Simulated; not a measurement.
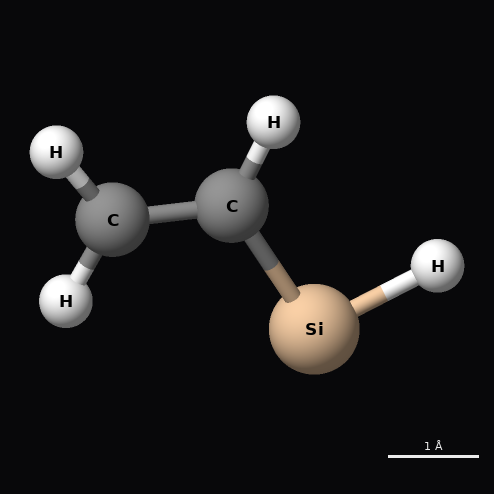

Source: calculation with the program.

A ball-and-stick model of a molecule. Every bond is drawn as one stick, whatever its order.

Count the atoms of each element.

C2H4Si, 7 atoms: 2 carbon, 4 hydrogen and 1 silicon.

Count the bonded pairs by element.

3 C–H, 1 C–C, 1 C–Si, 1 Si–H. Sticks follow a distance rule.

Cost: the run behind this (7 atoms in its input) took 14 s of wall time on 2 threads of Arm Neoverse V2. The host was shared with other jobs. The program was a development build.
